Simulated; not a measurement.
TaNH3Cl4F: several calculations on one system

### Relaxation

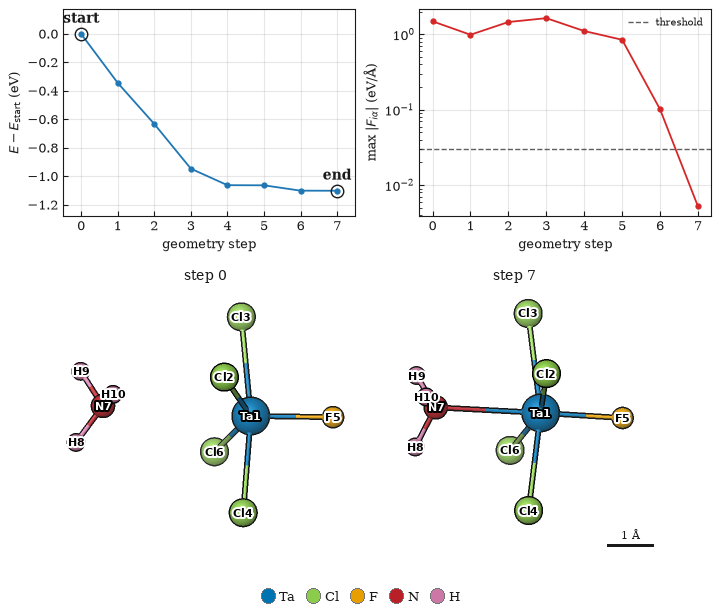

First and last geometry of a relaxation of TaNH₃Cl₄F, with the history of the run. Style: ball-and-stick. Shown at a tilt.

The run was meant to prepare an end point of a later path (reaction) calculation, from a guessed geometry; whether the relaxed structure still is that end point isn't judged here.

Computed with RHF/def2-SVP. Set-up: no spin polarisation; force threshold 0.03 eV/Å; at most 50 steps.

Question: What do the curves and the structures tell?

Answer: It converged. The atom that moves furthest after the best rigid fit is H8 (0.73 Å). Largest moves by element: H 0.73 Å, Cl 0.55 Å, N 0.53 Å, Ta 0.46 Å, F 0.43 Å. Among the contacts that change: Ta1–H8 3.959 → 2.883 Å, Ta1–H9 3.899 → 2.882 Å, Ta1–N7 3.334 → 2.355 Å, Ta1–H10 3.457 → 2.881 Å. New bonds form, among them: Ta1–N7 (3.33 → 2.35 Å). Bond angles that change, for instance: Cl2–Ta1–Cl6 145.7° → 166.5°, Cl2–Ta1–F5 107.8° → 96.7°, F5–Ta1–Cl6 106.5° → 96.7°. Over 7 geometry steps the energy falls by 1.101 eV. The largest force component goes from 1.5 to 0.0052 eV/Å.

Limits of the set-up: the start holds two separate molecules, 2.6 Å apart at their closest, whose relative position is a soft coordinate and is computed without a dispersion correction; Hartree-Fock leaves out electron correlation.

### Relaxation

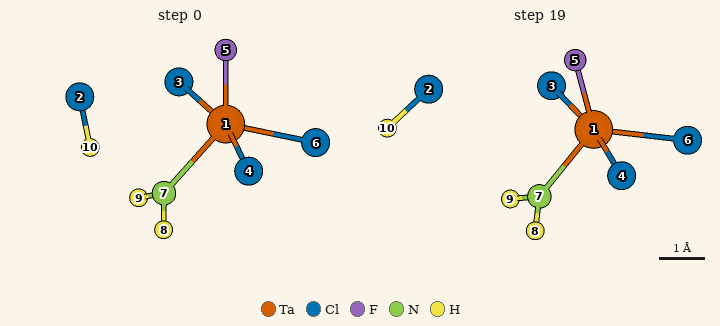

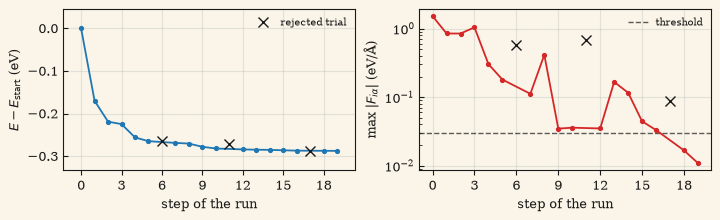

First and last geometry of a relaxation of TaNH3Cl4F, with the history of the run. A ball-and-stick model, seen at a tilt.

The run was meant to prepare an end point of a later path (reaction) calculation, from a guessed geometry; whether the relaxed structure still is that end point isn't judged here.

All numbers below come from an electronic-structure code, RHF/def2-SVP. Set-up: no spin polarisation; force threshold 0.03 eV/Å; at most 50 steps.

Question: What do the curves and the structures tell?

Answer: It converged. After 16 accepted moves (19 points after the start) the energy has fallen by 0.288 eV. Largest force component: 1.5 eV/Å at the start, 0.011 eV/Å at the end. The line search rejected the trial steps at points 6, 11, 17 of the run, counted from 0. H10 moves most after the best rigid fit: 1.65 Å. Largest moves by element: H 1.65 Å, N 0.39 Å, Cl 0.37 Å, F 0.33 Å, Ta 0.25 Å. Among the contacts that change: Ta1–N7 2.085 → 1.947 Å, Cl2–H10 1.323 → 1.272 Å, Ta1–Cl6 2.287 → 2.316 Å, Ta1–Cl3 2.341 → 2.357 Å. Among the angles between lasting bonds that change: F5–Ta1–N7 135.2° → 125.0°, F5–Ta1–Cl6 111.3° → 119.8°, Cl3–Ta1–Cl4 166.0° → 171.7°.

Limits of the set-up: the start holds two separate molecules, 2.3 Å apart at their closest, whose relative position is a soft coordinate and is computed without a dispersion correction; Hartree-Fock leaves out electron correlation.

### Path

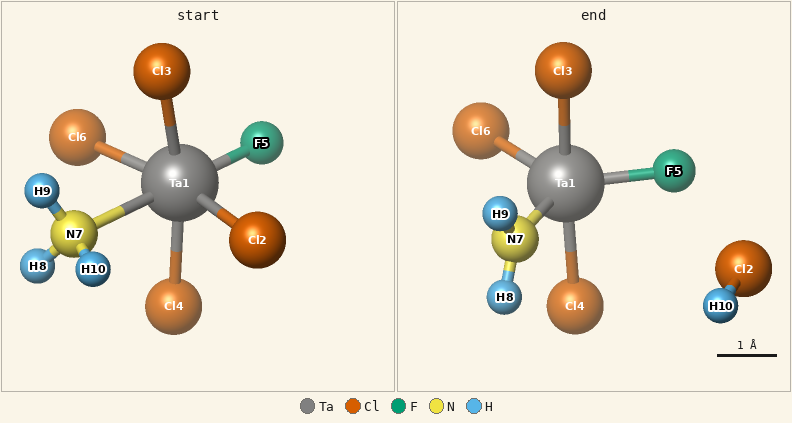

The two relaxed end points of a path for TaNH3Cl4F. The picture is a ball-and-stick view, seen from a free direction.

Theory: RHF/def2-SVP.

Settings: 9 movable images; climbing image; force threshold 0.05 eV/Å; iteration limit 60.

Start:
```xyz
10

Ta    0.0858   -0.0411    0.2105
Cl    2.2855    0.8226    0.1308
Cl    0.0182    0.4552    2.5205
Cl    0.4189   -0.9895   -1.9271
F    -0.7686    1.4896   -0.3639
Cl   -1.8553   -1.3610    0.4674
N     1.1528   -2.0117    0.9336
H     0.8669   -2.8103    0.3870
H     0.9411   -2.2135    1.8996
H     2.1566   -1.9369    0.8564
```

End:
```xyz
10

Ta   -0.6346   -0.5837    0.3385
Cl    3.4656    0.5451    0.2292
Cl   -0.6140    0.1461    2.5800
Cl   -0.3208   -1.3585   -1.8657
F     0.0535    1.0723   -0.1768
Cl   -2.9223   -0.9408    0.3087
N     0.4337   -2.1031    0.9231
H     0.8184   -2.7882    0.2979
H     0.7141   -2.2549    1.8752
H     4.3085   -0.3310    0.6047
```

Predict the minimum-energy path and its barrier.

Answer. The energy climbs by 2.12 eV to image 4 and then falls by 0.67 eV, so the end point sits at +1.46 eV. Breaking: N7–H10 (1.01 → 1.48 at the top → 4.27 Å), Ta1–Cl2 (2.36 → 2.88 at the top → 4.25 Å). Forming: Cl2–H10 (2.86 → 1.43 at the top → 1.27 Å). The band is converged. At the top, the vibrational analysis gives one imaginary mode (1138i cm⁻¹), as a transition state must have.

Energies of the converged images:

```tsv
image	path (Å)	E (eV)
0	0.00	0.000
1	0.45	0.053
2	0.89	0.290
3	1.34	1.064
4	1.79	2.124
5	2.30	1.761
6	2.81	1.577
7	3.31	1.505
8	3.82	1.476
9	4.33	1.463
10	4.83	1.458
```

The geometry at the top of the path:

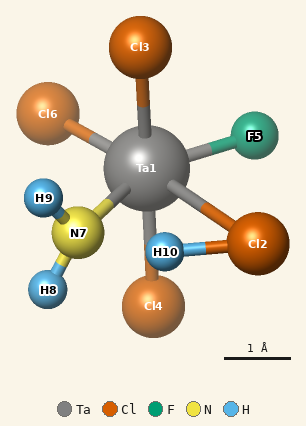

Limits of the set-up: Hartree-Fock leaves out electron correlation.

Cost: 7.8 min on 4 threads of Arm Neoverse V1 (shared host), peak memory 0.5 GiB.
